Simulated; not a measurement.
## Geometry relaxation of CH7NOSi

CH7NOSi, SMILES CO[SiH2]N, computed with r2SCAN/def2-SVP, RKS.

The geometry comes from this level: PBE0-D4/def2-TZVP. Figures and captions count atoms from 1; the log counts them from 0 in places.

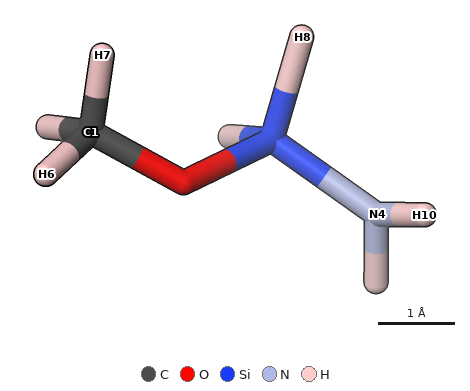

Fig. 1: The input geometry (stick view, seen at a tilt; atoms are numbered from 1 in the order of the input). Bond lengths as drawn: C–H 1.09 to 1.10 Å, C–O 1.41 Å, H–N 1.01 Å, H–Si 1.49 Å, N–Si 1.70 Å and O–Si 1.65 Å.

Input file:
```yaml
crystal:
  periodic: [false, false, false]
  atoms:
    - {symbol: C, position_ang: [-0.655300, 1.711900, 0.500200]}
    - {symbol: O, position_ang: [-0.610600, 0.508700, -0.227100]}
    - {symbol: Si, position_ang: [0.533800, -0.642700, 0.054300]}
    - {symbol: N, position_ang: [0.344700, -2.006900, -0.943700]}
    - {symbol: H, position_ang: [0.258400, 2.302900, 0.362300]}
    - {symbol: H, position_ang: [-1.501500, 2.301200, 0.142400]}
    - {symbol: H, position_ang: [-0.790700, 1.531800, 1.573800]}
    - {symbol: H, position_ang: [0.421900, -1.079900, 1.472300]}
    - {symbol: H, position_ang: [1.874600, -0.055000, -0.212100]}
    - {symbol: H, position_ang: [-0.403400, -2.661100, -0.783300]}
    - {symbol: H, position_ang: [0.593600, -1.968000, -1.918400]}
basis:
  gaussian: {orbitals: def2-SVP}
hamiltonian: {xc: r2scan}
relax: {}
```

Command:
```bash
dft run in.yaml --threads 1 --pin off --max-ram 3480MiB --events-out events.jsonl --progress --plain --runs-dir runs
```

Output:
```
The last accepted step is kept in runs//last_step.txt (removed where the run ends without a failure and the disk answers)
Functional definition: r2SCAN
  name "r2SCAN"
  parameter k0 = 0.174
  parameter k1 = 0.065
  parameter a1 = 4.9479
  exchange = r2scan_x(k0 = k0, k1 = k1, a1 = a1)
  correlation = r2scan_c
1075 factors; their error is unknown
mean field evaluation 1: about -12548.1686 eV, gradient 6.9e1 eV
mean field evaluation 2: about -12531.6471 eV, gradient 1.1e2 eV
mean field evaluation 4: about -12557.7154 eV, gradient 6.8e0 eV
mean field evaluation 8: about -12557.7446 eV, gradient 1.9e-1 eV
mean field -12557.74466091 eV, -461.4886043432 hartree, gradient 3.3e-5 eV, S^2 0.000000; 0 other end points of the search recorded, 0 dependent functions left out
the calculation of the forces begins
reference -12557.74467127 eV, -461.4886047240 hartree; 21, 21 occupied and 74, 74 virtual orbitals, 1075 factors
relax step   1: F+E_penalty+E_count = -12557.74466091 eV  Δ(F+E_penalty+E_count) = +0.000e0 eV  max|allowed force component| = 4.865e-1 eV/Å  Δτ_max = 0.0000 Å  (25 SCF iters, accepted)
these checks for a lower state are left out or cut short: starts, cluster_reference, orbital_swaps, neighbouring_geometries, increment
1075 factors; their error is unknown
mean field evaluation 16: about -12557.8205 eV, gradient 1.1e0 eV
mean field -12557.76318936 eV, -461.4892852515 hartree, gradient 1.4e-5 eV, S^2 0.000000; 0 other end points of the search recorded, 0 dependent functions left out
the calculation of the forces begins
reference -12557.76319977 eV, -461.4892856339 hartree; 21, 21 occupied and 74, 74 virtual orbitals, 1075 factors
relax step   2: F+E_penalty+E_count = -12557.76318936 eV  Δ(F+E_penalty+E_count) = -1.853e-2 eV  max|allowed force component| = 3.177e-1 eV/Å  Δτ_max = 0.0173 Å  (30 SCF iters, accepted)
these checks for a lower state are left out or cut short: starts, cluster_reference, orbital_swaps, neighbouring_geometries, increment
1075 factors; their error is unknown
mean field -12557.76801729 eV, -461.4894626744 hartree, gradient 1.5e-5 eV, S^2 0.000000; 0 other end points of the search recorded, 0 dependent functions left out
the calculation of the forces begins
reference -12557.76802772 eV, -461.4894630577 hartree; 21, 21 occupied and 74, 74 virtual orbitals, 1075 factors
relax step   3: F+E_penalty+E_count = -12557.76801729 eV  Δ(F+E_penalty+E_count) = -4.828e-3 eV  max|allowed force component| = 5.935e-2 eV/Å  Δτ_max = 0.0142 Å  (30 SCF iters, accepted)
these checks for a lower state are left out or cut short: starts, cluster_reference, orbital_swaps, neighbouring_geometries, increment
1075 factors; their error is unknown
mean field evaluation 32: about -12557.7682 eV, gradient 1.8e-1 eV
mean field -12557.76826364 eV, -461.4894717277 hartree, gradient 1.5e-5 eV, S^2 0.000000; 0 other end points of the search recorded, 0 dependent functions left out
the calculation of the forces begins
reference -12557.76827406 eV, -461.4894721107 hartree; 21, 21 occupied and 74, 74 virtual orbitals, 1075 factors
relax step   4: F+E_penalty+E_count = -12557.76826364 eV  Δ(F+E_penalty+E_count) = -2.464e-4 eV  max|allowed force component| = 6.071e-2 eV/Å  Δτ_max = 0.0128 Å  (29 SCF iters, accepted)
these checks for a lower state are left out or cut short: starts, cluster_reference, orbital_swaps, neighbouring_geometries, increment
1075 factors; their error is unknown
mean field -12557.76851379 eV, -461.4894809204 hartree, gradient 1.5e-5 eV, S^2 0.000000; 0 other end points of the search recorded, 0 dependent functions left out
the calculation of the forces begins
reference -12557.76852421 eV, -461.4894813033 hartree; 21, 21 occupied and 74, 74 virtual orbitals, 1075 factors
relax step   5: F+E_penalty+E_count = -12557.76851379 eV  Δ(F+E_penalty+E_count) = -2.501e-4 eV  max|allowed force component| = 1.044e-2 eV/Å  Δτ_max = 0.0090 Å  (29 SCF iters, accepted)
these checks for a lower state are left out or cut short: starts, cluster_reference, orbital_swaps, neighbouring_geometries, increment
1075 factors; their error is unknown
mean field -12557.76852484 eV, -461.4894813268 hartree, gradient 2.2e-5 eV, S^2 0.000000; 0 other end points of the search recorded, 0 dependent functions left out
the calculation of the forces begins
reference -12557.76853527 eV, -461.4894817098 hartree; 21, 21 occupied and 74, 74 virtual orbitals, 1075 factors
relax step   6: F+E_penalty+E_count = -12557.76852484 eV  Δ(F+E_penalty+E_count) = -1.106e-5 eV  max|allowed force component| = 4.422e-3 eV/Å  Δτ_max = 0.0027 Å  (21 SCF iters, accepted)
1075 factors; their error is unknown
mean field evaluation 64: about -12557.7685 eV, gradient 1.5e-4 eV
```

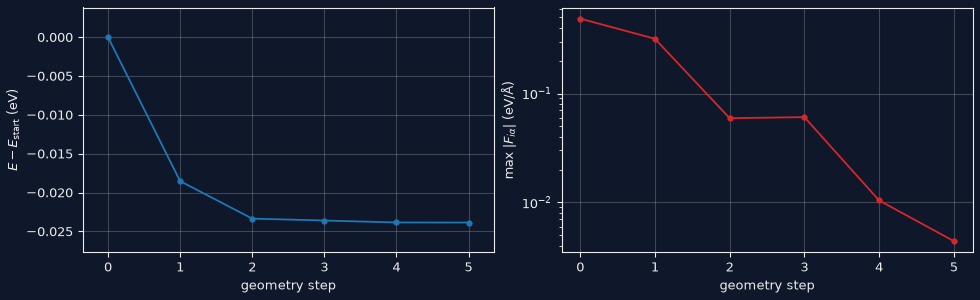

Fig. 2: Progress of the relaxation, step by step (the first geometry is step 0 here and step 1 in the log).

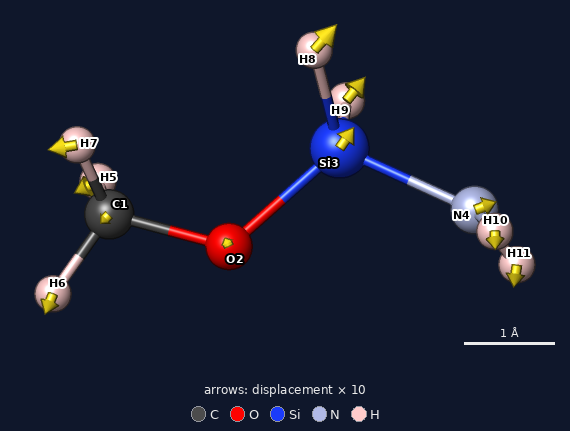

Fig. 3: The starting structure with the displacements as yellow arrows, magnified 10 times (ball-and-stick view, seen at a tilt). The two geometries are laid on each other by the best rigid fit. The atom that moves furthest after the best rigid fit is H8 (0.040 Å). By element the largest moves are H 0.040 Å, Si 0.029 Å, N 0.027 Å, C 0.015 Å, O 0.012 Å. Among the contacts that change: O2–Si3 1.648 → 1.673 Å, Si3–N4 1.701 → 1.714 Å, C1–H5 1.097 → 1.108 Å, C1–H6 1.091 → 1.102 Å. After 5 geometry steps the energy has fallen by 0.024 eV. Largest force component: 0.49 eV/Å at the start, 0.0044 eV/Å at the end. (Atoms are counted from 1 in the order of the input.)

```
mean field -12557.76852484 eV, -461.4894813268 hartree, gradient 2.2e-5 eV, S^2 0.000000; 1 other end points of the search recorded, 0 dependent functions left out
the calculation of the forces begins
reference -12557.76853527 eV, -461.4894817098 hartree; 21, 21 occupied and 74, 74 virtual orbitals, 1075 factors
Total energy: -12557.76853527 eV, -461.4894817098 hartree
Atom 0 at    -0.665718     1.722240     0.496421 Å, force     0.000526     0.004422     0.002143 eV/Å
Atom 1 at    -0.606569     0.510954    -0.216511 Å, force     0.003507    -0.003500     0.001042 eV/Å
Atom 2 at     0.555197    -0.659361     0.065304 Å, force    -0.003457    -0.000063    -0.000494 eV/Å
Atom 3 at     0.358869    -2.029159    -0.946862 Å, force     0.002033     0.001977     0.000735 eV/Å
Atom 4 at     0.248181     2.332995     0.358924 Å, force     0.000375    -0.000901    -0.000341 eV/Å
Atom 5 at    -1.522198     2.310058     0.130040 Å, force    -0.001049    -0.000791    -0.001541 eV/Å
Atom 6 at    -0.805351     1.561026     1.583503 Å, force     0.000252    -0.001094    -0.000377 eV/Å
Atom 7 at     0.444551    -1.109184     1.486738 Å, force    -0.001494    -0.001277     0.000556 eV/Å
Atom 8 at     1.903906    -0.073339    -0.203698 Å, force    -0.000122     0.000847    -0.002112 eV/Å
Atom 9 at    -0.420911    -2.661914    -0.796630 Å, force    -0.000484     0.000161     0.000845 eV/Å
Atom 10 at     0.575543    -1.961414    -1.936529 Å, force    -0.000086     0.000218    -0.000456 eV/Å
Dipole moment:    -0.093892     0.002667    -0.077705 e Å
```

Trajectory as extended XYZ (Å, eV, eV/Å), 6 frames, from step=1 to step=6:
```
11
Properties=species:S:1:pos:R:3:forces:R:3 step=1 energy=-12557.74466
C    -0.6553    1.7119    0.5002   -0.0442  -0.2574  -0.2028
O    -0.6106    0.5087   -0.2271   -0.4865   0.4364  -0.1501
Si    0.5338   -0.6427    0.0543    0.4359  -0.2787   0.2023
N     0.3447   -2.0069   -0.9437    0.1682  -0.0709   0.0972
H     0.2584    2.3029    0.3623    0.2696   0.2183  -0.0160
H    -1.5015    2.3012    0.1424   -0.2449   0.2207  -0.0722
H    -0.7907    1.5318    1.5738   -0.0418  -0.0113   0.3423
H     0.4219   -1.0799    1.4723    0.0006  -0.0529   0.1445
H     1.8746   -0.0550   -0.2121    0.1434   0.0481  -0.0212
H    -0.4034   -2.6611   -0.7833   -0.2764  -0.2492   0.0374
H     0.5936   -1.9680   -1.9184    0.0762  -0.0031  -0.3614
11
Properties=species:S:1:pos:R:3:forces:R:3 step=2 energy=-12557.76319
C    -0.6606    1.7201    0.5005   -0.0121  -0.1238  -0.0894
O    -0.6122    0.5130   -0.2245   -0.2809   0.3177  -0.0454
Si    0.5380   -0.6487    0.0548    0.2986  -0.1681   0.1537
N     0.3471   -2.0168   -0.9482    0.0482  -0.0896  -0.0138
H     0.2566    2.3197    0.3637    0.0766   0.0674  -0.0026
H    -1.5119    2.3146    0.1420   -0.0701   0.0570  -0.0245
H    -0.7969    1.5455    1.5824   -0.0128   0.0020   0.1004
H     0.4297   -1.0909    1.4782   -0.0071  -0.0159   0.0251
H     1.8865   -0.0624   -0.2108    0.0258   0.0088  -0.0128
H    -0.4065   -2.6744   -0.7883   -0.0684  -0.0526  -0.0053
H     0.5955   -1.9768   -1.9293    0.0022  -0.0028  -0.0855
11
Properties=species:S:1:pos:R:3:forces:R:3 step=3 energy=-12557.76802
C    -0.6645    1.7259    0.5004    0.0033  -0.0453  -0.0264
O    -0.6119    0.5169   -0.2203   -0.0250   0.0594   0.0159
Si    0.5468   -0.6552    0.0593    0.0390  -0.0101   0.0277
N     0.3515   -2.0249   -0.9498    0.0144  -0.0280  -0.0046
H     0.2523    2.3323    0.3636   -0.0035   0.0025   0.0029
H    -1.5194    2.3189    0.1387    0.0013  -0.0012   0.0004
H    -0.8022    1.5576    1.5866    0.0000   0.0056  -0.0014
H     0.4352   -1.1033    1.4824    0.0013   0.0045  -0.0145
H     1.8966   -0.0699   -0.2116   -0.0138  -0.0046   0.0036
H    -0.4103   -2.6772   -0.7939   -0.0072   0.0092  -0.0031
H     0.5913   -1.9784   -1.9348   -0.0097   0.0081  -0.0006
11
Properties=species:S:1:pos:R:3:forces:R:3 step=4 energy=-12557.76826
C    -0.6650    1.7243    0.4987    0.0011  -0.0120  -0.0072
O    -0.6091    0.5145   -0.2181   -0.0265   0.0206  -0.0115
Si    0.5495   -0.6584    0.0600    0.0520   0.0155   0.0607
N     0.3587   -2.0307   -0.9475    0.0023   0.0147   0.0126
H     0.2502    2.3332    0.3621    0.0010  -0.0018  -0.0018
H    -1.5206    2.3152    0.1349    0.0015  -0.0050  -0.0020
H    -0.8037    1.5600    1.5854   -0.0001  -0.0026  -0.0006
H     0.4385   -1.1063    1.4828   -0.0007  -0.0005  -0.0079
H     1.8988   -0.0721   -0.2089   -0.0072  -0.0027  -0.0021
H    -0.4155   -2.6686   -0.7937   -0.0142  -0.0143  -0.0153
H     0.5836   -1.9682   -1.9350   -0.0091  -0.0119  -0.0249
11
Properties=species:S:1:pos:R:3:forces:R:3 step=5 energy=-12557.76851
C    -0.6654    1.7223    0.4968   -0.0017   0.0077   0.0033
O    -0.6066    0.5117   -0.2169    0.0020  -0.0104  -0.0030
Si    0.5546   -0.6591    0.0650   -0.0027   0.0033  -0.0025
N     0.3589   -2.0292   -0.9467    0.0005   0.0012   0.0004
H     0.2488    2.3328    0.3596   -0.0024  -0.0005   0.0003
H    -1.5220    2.3103    0.1306    0.0028  -0.0001   0.0021
H    -0.8049    1.5602    1.5838   -0.0003   0.0016  -0.0024
H     0.4423   -1.1087    1.4865    0.0035   0.0005  -0.0013
H     1.9028   -0.0728   -0.2061    0.0004  -0.0014   0.0043
H    -0.4203   -2.6626   -0.7958    0.0028   0.0016  -0.0051
H     0.5772   -1.9620   -1.9361   -0.0048  -0.0035   0.0039
11
Properties=species:S:1:pos:R:3:forces:R:3 step=6 energy=-12557.76852
C    -0.6657    1.7222    0.4964    0.0005   0.0044   0.0021
O    -0.6066    0.5110   -0.2165    0.0035  -0.0035   0.0010
Si    0.5552   -0.6594    0.0653   -0.0035  -0.0001  -0.0005
N     0.3589   -2.0292   -0.9469    0.0020   0.0020   0.0007
H     0.2482    2.3330    0.3589    0.0004  -0.0009  -0.0003
H    -1.5222    2.3101    0.1300   -0.0010  -0.0008  -0.0015
H    -0.8054    1.5610    1.5835    0.0003  -0.0011  -0.0004
H     0.4446   -1.1092    1.4867   -0.0015  -0.0013   0.0006
H     1.9039   -0.0733   -0.2037   -0.0001   0.0008  -0.0021
H    -0.4209   -2.6619   -0.7966   -0.0005   0.0002   0.0008
H     0.5755   -1.9614   -1.9365   -0.0001   0.0002  -0.0005
```

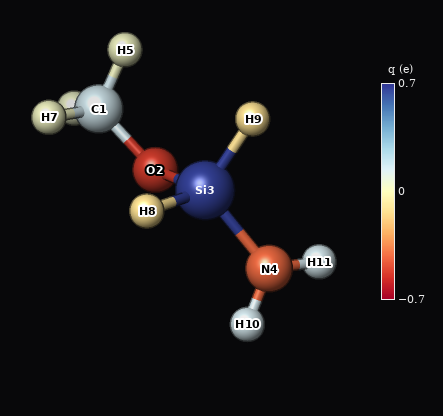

Fig. 4: Mulliken charges, as the colour of each atom (ball-and-stick view, seen at an oblique angle; atoms are numbered from 1 in the order of the input). By element: C +0.16, O −0.52, Si +0.67, N −0.42 and H −0.13 to +0.14 e.

Results in brief:

| quantity | value |
| --- | --- |
| outcome | converged |
| total energy | −461.489482 hartree |
| basis functions | 95 |
| largest force | 0.005 eV/Å |
| SCF solution under orbital rotations | stable |
| dipole moment | 0.59 D |
| hardware | 1 thread of AMD EPYC (Zen 5), 24 GiB of memory available, shared host |
| wall time | 12 s |
| peak memory | 0.18 GiB |
